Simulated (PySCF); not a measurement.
Run report: C₃H₇NSSi, excited-state calculation

C₃H₇NSSi, computed with TDDFT LC-wPBE/def2-SVPD, vertical, gas phase, core orbitals frozen in the response (PySCF 2.14.0).

The geometry comes from this level: PBE0-D3(BJ)/def2-SVP.

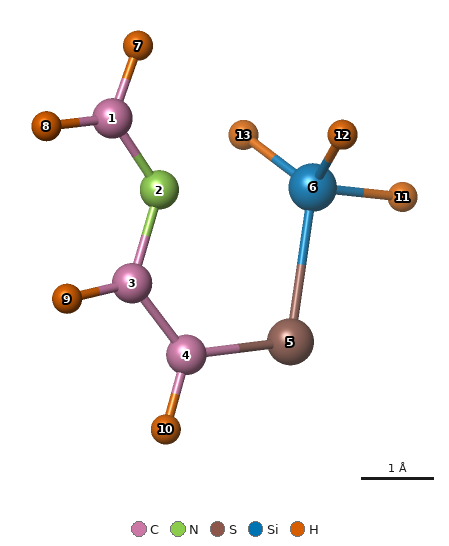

**Figure 1.** The structure as given in the input (ball-and-stick view, seen at a tilt; atoms are numbered from 1 in the order of the input). Bond lengths as drawn: C–C 1.35 Å, C–H 1.09 to 1.10 Å, C–N 1.27 to 1.38 Å, C–S 1.74 Å, H–Si 1.49 to 1.51 Å and S–Si 2.18 Å.

Key numbers

| quantity | value |
| --- | --- |
| outcome | converged |
| total energy | −860.276406 hartree |
| HOMO | −8.81 eV |
| LUMO | 0.37 eV |
| dipole moment | 3.84 D |
| mean polarisability | 96.52 a.u. |
| vertical ionisation energy | 8.35 eV |
| lowest singlet excitation | 4.57 eV |
| hardware | 1 CPU thread, shared host |
| wall time | 80 s |
| peak memory | 0.87 GiB |

The input
```
{"job": {"kind": "uv", "xc": "LC-wPBE", "basis": "def2-SVPD", "ip": true}, "charge": 0, "multiplicity": 1}
C     -1.548582    -1.196894     0.539687
N     -0.701581    -0.339713     0.133273
C     -1.068431     0.818617    -0.515287
C     -0.104018     1.671391    -0.920231
S      1.607083     1.464371    -0.707919
Si     1.848164    -0.426872     0.357556
H     -1.190848    -2.100070     1.049678
H     -2.636915    -1.073797     0.402066
H     -2.129689     1.037545    -0.696890
H     -0.376398     2.595788    -1.437499
H      3.351491    -0.345306     0.415605
H      1.553391    -1.669640    -0.408139
H      1.402213    -0.452120     1.778077
```

The first line tells a small driver script what to run in PySCF; the rest is the geometry in Å.

Launch command:
```bash
OMP_NUM_THREADS=1 python <driver script> task.json out
```

What the program printed
```
coarse grid: 11912 points
cycle   1  E = -860.1085341714  dE =  7.213e-01  |g| = 3.427e-01  |ddm| = 5.618e+00
cycle   2  E = -860.1406707883  dE = -3.214e-02  |g| = 2.373e-01  |ddm| = 1.090e+00
cycle   3  E = -860.1530175539  dE = -1.235e-02  |g| = 6.496e-02  |ddm| = 4.326e-01
cycle   4  E = -860.1540984300  dE = -1.081e-03  |g| = 2.924e-02  |ddm| = 1.720e-01
cycle   5  E = -860.1543345303  dE = -2.361e-04  |g| = 6.624e-03  |ddm| = 7.219e-02
cycle   6  E = -860.1543565332  dE = -2.200e-05  |g| = 1.991e-03  |ddm| = 2.425e-02
cycle   7  E = -860.1543583104  dE = -1.777e-06  |g| = 9.581e-04  |ddm| = 7.024e-03
final grid: 105896 points
cycle   8  E = -860.2764002992  dE = -2.424e-05  |g| = 4.673e-03  |ddm| = 7.493e-02
cycle   9  E = -860.2764015094  dE = -1.210e-06  |g| = 4.338e-03  |ddm| = 1.582e-02
cycle  10  E = -860.2764059040  dE = -4.395e-06  |g| = 6.546e-04  |ddm| = 7.411e-03
cycle  11  E = -860.2764060034  dE = -9.932e-08  |g| = 1.958e-04  |ddm| = 1.231e-03
cycle  12  E = -860.2764060168  dE = -1.343e-08  |g| = 4.489e-05  |ddm| = 6.305e-04
cycle  13  E = -860.2764060330  dE = -1.623e-08  |g| = 1.621e-05  |ddm| = 1.788e-04
cycle  14  E = -860.2764060332  dE = -1.369e-10  |g| = 6.192e-06  |ddm| = 5.383e-05
```

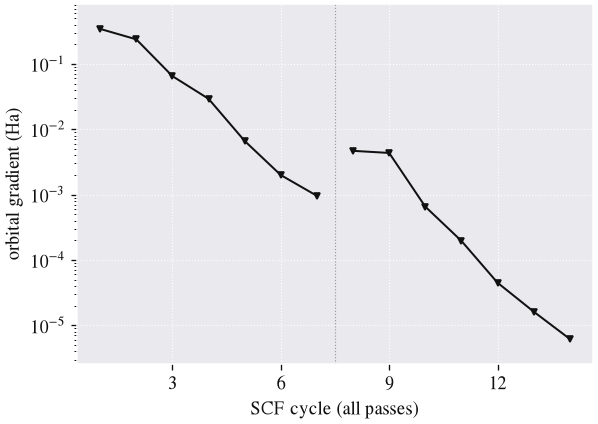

**Figure 2.** Convergence of the self-consistent field: orbital gradient against the SCF cycle. The dotted line marks the change from a coarse to the final integration grid. The first 7 cycles use a coarse grid, the final grid takes over at cycle 8, and the field converges after 14 cycles in all.

```
converged SCF energy = -860.2764060332

Static polarisability (au): isotropic 96.523, principal 63.537 98.231 127.801

Singlet excitations
state   eV       nm        f      main configurations
  1   4.5726    271.1   0.26874   H->L 0.95
  2   4.6131    268.8   0.00479   H-1->L 0.81, H-4->L 0.13
  3   5.9883    207.0   0.00634   H->L+1 0.41, H->L+2 0.20, H->L+7 0.16
  4   6.6153    187.4   0.00368   H->L+2 0.61, H->L+1 0.11, H->L+4 0.11
  5   6.8084    182.1   0.00880   H-2->L 0.78, H->L+5 0.08
  6   6.8263    181.6   0.06878   H->L+5 0.69, H-2->L 0.09, H-3->L 0.08
  7   6.8954    179.8   0.00287   H->L+4 0.49, H->L+1 0.15
  8   7.4470    166.5   0.00570   H-1->L+5 0.26, H->L+6 0.22, H->L+4 0.09
  9   7.4531    166.4   0.11308   H-3->L 0.71
 10   7.5616    164.0   0.00258   H->L+6 0.26, H-1->L+5 0.25, H->L+7 0.10

Triplet excitations (Tamm-Dancoff, eV): 2.6566 4.0594 4.8920 5.6350
Vertical ionisation energy (delta-SCF) = 8.3484 eV
```

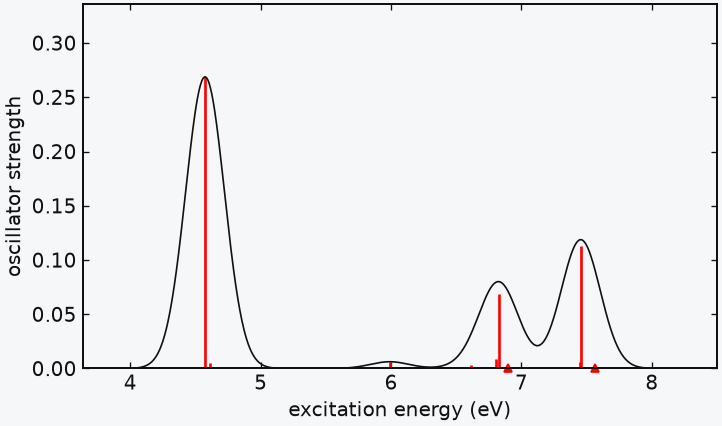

**Figure 3.** Computed excitations as sticks (degenerate states added up, dark ones marked on the axis), with a Gaussian envelope of 0.35 eV full width at half maximum, scaled to the tallest. Of the 10 states the lowest lies at 4.57 eV (f = 0.269); the strongest line is at 4.57 eV, or 271 nm (f = 0.269).

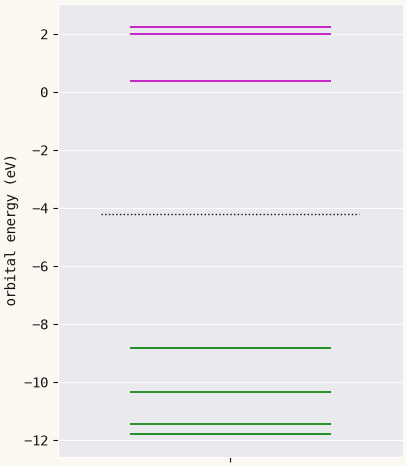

**Figure 4.** Orbital energies near the frontier; the dotted line parts filled from empty levels, and levels within 0.02 eV of each other stand side by side. Highest filled −8.81 eV, lowest empty 0.37 eV, 9.18 eV apart.

Hardware used: one thread of Arm Neoverse V1. The machine was shared with other jobs.
